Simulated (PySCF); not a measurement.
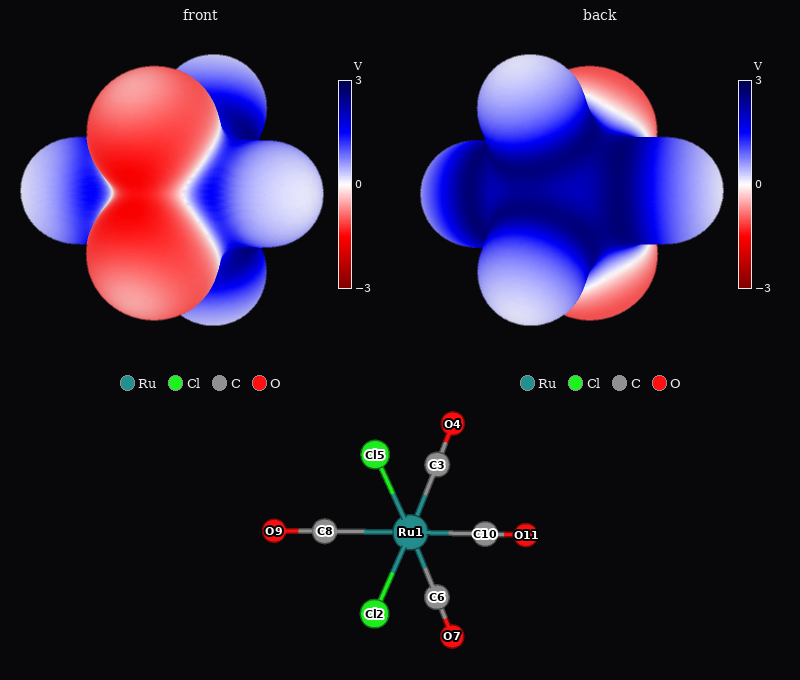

C4Cl2O4Ru (cis-RuCl2(CO)4). The electrostatic potential painted on the density surface at 0.004 e/bohr³, seen from the front and from behind; red is negative and blue positive. The bare structure is drawn below in the same view.

Geometry: PBE0-D3(BJ)/def2-SVP; core potentials replace the inner electrons of Ru.

These are results of PySCF 2.14.0, CAM-B3LYP/def2-SVPD, SCF density, gas phase, scalar-relativistic core potentials on the heavy atoms, not measurements.

```xyz
11

Ru    0.1148   -0.0094    0.1066
Cl    0.1148   -0.0123    2.5082
C     0.2173   -0.0071   -1.7953
O     0.3011   -0.0049   -2.9279
Cl    2.5159   -0.0345    0.0523
C    -1.7843    0.0103    0.2480
O    -2.9149    0.0234    0.3543
C     0.3185    1.9359    0.2923
O     0.4939    3.0385    0.4567
C     0.2825   -1.9598    0.2867
O     0.4385   -3.0656    0.4491
```

### Which sites attract a positive test charge, and which a negative one?

A positive charge is drawn to the negative regions and a negative charge to the positive ones. The most negative region (about −1.5 V) lies over Cl2 and Cl5, the most positive (about +2.7 V) over C8 and C10.

Timing: the TDDFT CAM-B3LYP/def2-SVPD run behind this (11 atoms in its input) needed 4.9 min on one thread of Intel Xeon at 2.5 GHz, with a peak memory of 1.6 GiB. The host was shared with other jobs, which can slow a run.
